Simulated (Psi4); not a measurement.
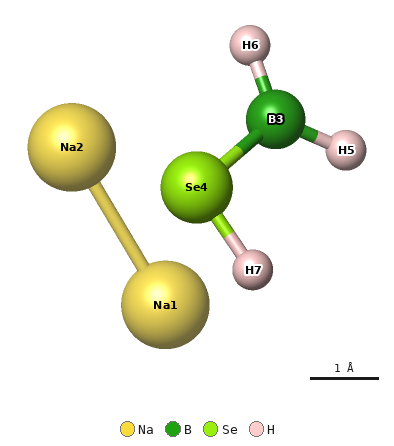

Fig. 1: The structure (ball-and-stick view, seen at a tilt; atoms are numbered from 1 in the order of the input). Sticks mark near contacts. Bond lengths as drawn: B–H 1.19 Å, B–Se 1.90 Å, H–Se 1.47 Å and Na–Na 2.74 Å.

**Run report: Na2BH3Se, interaction calculation (part 1 of 2)**

Na2BH3Se, computed with SAPT0-D3BJ/jun-cc-pV(D+d)Z, RHF (Psi4 1.11).

Input file (bh3na2se.py)
```python
import psi4

psi4.set_memory('1600 MB')
psi4.set_num_threads(1)
psi4.core.set_output_file('run.log', False)

geom = psi4.geometry("""
0 1
Na     0.000000     0.000000    -1.368410
Na     0.000000     0.000000     1.368410
--
0 1
B     -3.553190     0.988360     0.587590
Se    -2.679790     2.672440     0.513800
H     -4.058830     0.517200    -0.380030
H     -3.555440     0.453310     1.651590
H     -2.909250     2.950620    -0.911270
symmetry c1
no_reorient
no_com
""")

psi4.set_options({
    'basis': 'jun-cc-pV(D+d)Z',
    'reference': 'rhf',
    'scf_type': 'df',
    'freeze_core': 'true',
    'diis_max_vecs': 5,
    'df_basis_scf': 'def2-universal-jkfit',
})

result = psi4.energy('sapt0-d3bj')
print(f'total energy {result:.8f} hartree = {result * 27.211386:.5f} eV')
```

Hardware: 1 thread of AMD EPYC (Zen 3), 176 GiB of memory available, shared host.

Launch command:
```bash
python bh3na2se.py
```

Log
```
=> Loading Basis Set <=

    Name: JUN-CC-PV(D+D)Z
    Role: ORBITAL
    Keyword: BASIS

   => Loading Basis Set <=

    Name: JUN-CC-PV(D+D)Z
    Role: ORBITAL
    Keyword: BASIS

  //>>>>>>>>>>>>>>>>>>>>>>>>>>>>>>>>>>>//
  //              Dimer HF             //
  //<<<<<<<<<<<<<<<<<<<<<<<<<<<<<<<<<<<//

   => Loading Basis Set <=

    Name: JUN-CC-PV(D+D)Z
    Role: ORBITAL
    Keyword: BASIS

         ---------------------------------------------------------
                                   SCF
                              RHF Reference
                        1 Threads,   1525 MiB Core
         ---------------------------------------------------------

  ==> Geometry <==

    Molecular point group: c1
    Full point group: C1

    Geometry (in Angstrom), charge = 0, multiplicity = 1:

       Center              X                  Y                   Z               Mass
    ------------   -----------------  -----------------  -----------------  -----------------
         NA           0.000000000000     0.000000000000    -1.368410000000    22.989769282000
         NA           0.000000000000     0.000000000000     1.368410000000    22.989769282000
         B           -3.553190000000     0.988360000000     0.587590000000    11.009305360000
         SE          -2.679790000000     2.672440000000     0.513800000000    79.916521800000
         H           -4.058830000000     0.517200000000    -0.380030000000     1.007825032230
         H           -3.555440000000     0.453310000000     1.651590000000     1.007825032230
         H           -2.909250000000     2.950620000000    -0.911270000000     1.007825032230

  Running in c1 symmetry.

  Rotational constants: A =      0.12841  B =      0.01233  C =      0.01192 [cm^-1]
  Rotational constants: A =   3849.57117  B =    369.69705  C =    357.35159 [MHz]
  Nuclear repulsion =  223.244228310077233

  Charge       = 0
  Multiplicity = 1
  Electrons    = 64
  Nalpha       = 32
  Nbeta        = 32

  ==> Algorithm <==

  SCF Algorithm Type is DF.
  DIIS enabled.
  MOM disabled.
  Fractional occupation disabled.
  Guess Type is SAD.
  Energy threshold   = 1.00e-08
  Density threshold  = 1.00e-08
  Integral threshold = 1.00e-12

  ==> Primary Basis <==

  Basis Set: JUN-CC-PV(D+D)Z
    Blend: JUN-CC-PV(D+D)Z
    Number of shells: 52
    Number of basis functions: 118
    Number of Cartesian functions: 125
    Spherical Harmonics?: true
    Max angular momentum: 2

   => Loading Basis Set <=

    Name: DEF2-UNIVERSAL-JKFIT
    Role: JKFIT
    Keyword: DF_BASIS_SCF

  ==> Integral Setup <==

  DFHelper Memory: AOs need 0.071 GiB; user supplied 1.118 GiB.
  SCF_SUBTYPE=INCORE selected. In-core MEM_DF algorithm will be used.
  Using in-core AOs.

  ==> MemDFJK: Density-Fitted J/K Matrices <==

    J tasked:                   Yes
    K tasked:                   Yes
    wK tasked:                   No
    Memory [MiB]:              1144
    Algorithm:                 Core
    Schwarz Cutoff:           1E-12
    Mask sparsity (%):       0.0000
    Fitting Condition:        1E-10

   => Auxiliary Basis Set <=

  Basis Set: DEF2-UNIVERSAL-JKFIT
    Blend: DEF2-UNIVERSAL-JKFIT
    Number of shells: 171
    Number of basis functions: 619
    Number of Cartesian functions: 794
    Spherical Harmonics?: true
    Max angular momentum: 5

  Minimum eigenvalue in the overlap matrix is 3.7874503989E-04.
  Reciprocal condition number of the overlap matrix is 4.5944953015E-05.
    Using symmetric orthogonalization.

  ==> Pre-Iterations <==

  SCF Guess: Superposition of Atomic Densities via on-the-fly atomic UHF (no occupation information).

   -------------------------
    Irrep   Nso     Nmo
   -------------------------
     A        118     118
   -------------------------
    Total     118     118
   -------------------------

  ==> Iterations <==

                           Total Energy        Delta E     RMS |[F,P]|

   @DF-RHF iter SAD: -2746.52330582622699   -2.74652e+03   0.00000e+00
   @DF-RHF iter   1: -2749.20170208553964   -2.67840e+00   8.09725e-03 DIIS/ADIIS
   @DF-RHF iter   2: -2749.44215035138905   -2.40448e-01   6.19735e-03 DIIS/ADIIS
   @DF-RHF iter   3: -2749.91671469690255   -4.74564e-01   7.85150e-04 DIIS/ADIIS
   @DF-RHF iter   4: -2749.93676505351095   -2.00504e-02   2.71685e-04 DIIS/ADIIS
   @DF-RHF iter   5: -2749.94040503245105   -3.63998e-03   1.32998e-04 DIIS/ADIIS
   @DF-RHF iter   6: -2749.94139251125625   -9.87479e-04   4.74885e-05 DIIS
   @DF-RHF iter   7: -2749.94153121812542   -1.38707e-04   1.50099e-05 DIIS
   @DF-RHF iter   8: -2749.94154936460927   -1.81465e-05   4.75932e-06 DIIS
   @DF-RHF iter   9: -2749.94155089118158   -1.52657e-06   1.99930e-06 DIIS
   @DF-RHF iter  10: -2749.94155116272577   -2.71544e-07   6.03803e-07 DIIS
   @DF-RHF iter  11: -2749.94155117980154   -1.70758e-08   1.89566e-07 DIIS
   @DF-RHF iter  12: -2749.94155118142908   -1.62754e-09   5.10927e-08 DIIS
   @DF-RHF iter  13: -2749.94155118151548   -8.64020e-11   2.13209e-08 DIIS
   @DF-RHF iter  14: -2749.94155118153458   -1.90994e-11   7.07993e-09 DIIS
  Energy and wave function converged.

  ==> Post-Iterations <==

    Orbital Energies [Eh]
    ---------------------

    Doubly Occupied:

       1A   -460.896402     2A    -60.694961     3A    -54.297464
       4A    -54.296775     5A    -54.296689     6A    -40.459618
       7A    -40.452918     8A     -8.935818     9A     -7.648563
      10A     -6.670338    11A     -6.666329    12A     -6.664234
      13A     -2.782217    14A     -2.776009    15A     -2.653448
      16A     -2.651159    17A     -2.648216    18A     -2.644016
      19A     -2.643490    20A     -1.504118    21A     -1.501922
      22A     -1.501725    23A     -1.495952    24A     -1.495454
      25A     -1.495308    26A     -0.950219    27A     -0.688268
      28A     -0.562740    29A     -0.495783    30A     -0.440453
      31A     -0.386368    32A     -0.162983

    Virtual:

      33A      0.003463    34A      0.010658    35A      0.012168
      36A      0.013543    37A      0.015589    38A      0.018399
      39A      0.018568    40A      0.025492    41A      0.035313
      42A      0.047532    43A      0.048181    44A      0.054942
      45A      0.056810    46A      0.063822    47A      0.068643
      48A      0.071587    49A      0.082840    50A      0.091133
      51A      0.098579    52A      0.106704    53A      0.123170
      54A      0.133184    55A      0.150400    56A      0.154691
      57A      0.161813    58A      0.166563    59A      0.186161
      60A      0.190572    61A      0.194822    62A      0.206795
      63A      0.209304    64A      0.240933    65A      0.266073
      66A      0.276618    67A      0.284142    68A      0.286358
      69A      0.296072    70A      0.303374    71A      0.329019
      72A      0.331642    73A      0.336958    74A      0.359626
      75A      0.402098    76A      0.422955    77A      0.426014
      78A      0.492534    79A      0.498364    80A      0.597583
      81A      0.655405    82A      0.686150    83A      0.706035
      84A      0.711834    85A      0.744631    86A      0.792086
      87A      0.829081    88A      0.844292    89A      0.862631
      90A      0.899659    91A      0.927257    92A      0.967376
      93A      1.097073    94A      1.100068    95A      1.142974
      96A      1.152520    97A      1.171146    98A      1.177334
      99A      1.180423   100A      1.202128   101A      1.208873
     102A      1.211127   103A      1.213859   104A      1.228536
     105A      1.288250   106A      1.401571   107A      1.427849
     108A      1.481612   109A      1.648451   110A      1.705336
     111A      1.712257   112A      1.839230   113A      1.963850
     114A      2.013216   115A      2.211475   116A      2.262309
     117A      2.597148   118A      2.614670

    Final Occupation by Irrep:
              A
    DOCC [    32 ]
    NA   [    32 ]
    NB   [    32 ]

  @DF-RHF Final Energy: -2749.94155118153458

   => Energetics <=

    Nuclear Repulsion Energy =            223.2442283100772329
    One-Electron Energy =               -4279.4516436328231066
    Two-Electron Energy =                1306.2658641412110683
    Total Energy =                      -2749.9415511815350328

Computation Completed

Properties will be evaluated at   0.000000,   0.000000,   0.000000 [a0]

Properties computed using the SCF density matrix

 Multipole Moments:

 ------------------------------------------------------------------------------------
     Multipole            Electronic (a.u.)      Nuclear  (a.u.)        Total (a.u.)
 ------------------------------------------------------------------------------------

 L = 1.  Multiply by 2.5417464519 to convert [e a0] to [Debye]
 Dipole X            :        225.1025625         -225.6377024           -0.5351399
 Dipole Y            :       -187.9885780          188.4546197            0.4660417
 Dipole Z            :        -39.3201979           39.2447739           -0.0754239
 Magnitude           :                                                    0.7136234

 ------------------------------------------------------------------------------------

	total time  =          5 seconds =       0.08 minutes

  //>>>>>>>>>>>>>>>>>>>>>>>>>>>>>>>>>>>//
  //            Monomer A HF           //
  //<<<<<<<<<<<<<<<<<<<<<<<<<<<<<<<<<<<//

  ==> Geometry <==

    Molecular point group: c1
    Full point group: C1

    Geometry (in Angstrom), charge = 0, multiplicity = 1:

       Center              X                  Y                   Z               Mass
    ------------   -----------------  -----------------  -----------------  -----------------
         NA           0.000000000000     0.000000000000    -1.368410000000    22.989769282000
         NA           0.000000000000     0.000000000000     1.368410000000    22.989769282000
      Gh(B)          -3.553190000000     0.988360000000     0.587590000000    11.009305360000
      Gh(SE)         -2.679790000000     2.672440000000     0.513800000000    79.916521800000
      Gh(H)          -4.058830000000     0.517200000000    -0.380030000000     1.007825032230
      Gh(H)          -3.555440000000     0.453310000000     1.651590000000     1.007825032230
      Gh(H)          -2.909250000000     2.950620000000    -0.911270000000     1.007825032230

  Running in c1 symmetry.

  Rotational constants: A =      0.12841  B =      0.01233  C =      0.01192 [cm^-1]
  Rotational constants: A =   3849.57117  B =    369.69705  C =    357.35159 [MHz]
  Nuclear repulsion =   23.395927569613644

  Charge       = 0
  Multiplicity = 1
  Electrons    = 22
  Nalpha       = 11
  Nbeta        = 11

  ==> Iterations <==

                           Total Energy        Delta E     RMS |[F,P]|

   @DF-RHF iter SAD:  -323.48955274378471   -3.23490e+02   0.00000e+00
   @DF-RHF iter   1:  -323.69343417974380   -2.03881e-01   5.90209e-04 DIIS/ADIIS
   @DF-RHF iter   2:  -323.69948702034833   -6.05284e-03   8.11537e-05 DIIS
   @DF-RHF iter   3:  -323.69974515110880   -2.58131e-04   3.55725e-05 DIIS
   @DF-RHF iter   4:  -323.69979000481783   -4.48537e-05   3.45698e-06 DIIS
   @DF-RHF iter   5:  -323.69979061727264   -6.12455e-07   6.52307e-07 DIIS
   @DF-RHF iter   6:  -323.69979065632117   -3.90485e-08   8.64958e-08 DIIS
   @DF-RHF iter   7:  -323.69979065701182   -6.90648e-10   1.11233e-08 DIIS
   @DF-RHF iter   8:  -323.69979065702267   -1.08571e-11   1.88735e-09 DIIS
  Energy and wave function converged.

  ==> Post-Iterations <==

    Final Occupation by Irrep:
              A
    DOCC [    11 ]
    NA   [    11 ]
    NB   [    11 ]

  @DF-RHF Final Energy:  -323.69979065702267

   => Energetics <=

    Nuclear Repulsion Energy =             23.3959275696136437
    One-Electron Energy =                -502.8365791099820399
    Two-Electron Energy =                 155.7408608833456753
    Total Energy =                       -323.6997906570227315

Computation Completed

Properties will be evaluated at   0.000000,   0.000000,   0.000000 [a0]

Properties computed using the SCF density matrix

 Multipole Moments:

 ------------------------------------------------------------------------------------
     Multipole            Electronic (a.u.)      Nuclear  (a.u.)        Total (a.u.)
 ------------------------------------------------------------------------------------
```

Time and hardware: the Psi4 run behind this (7 atoms in its input) took 20 s of wall time on one thread of AMD EPYC 7R43 (Zen 3). The machine was shared with other jobs, which can slow a run.
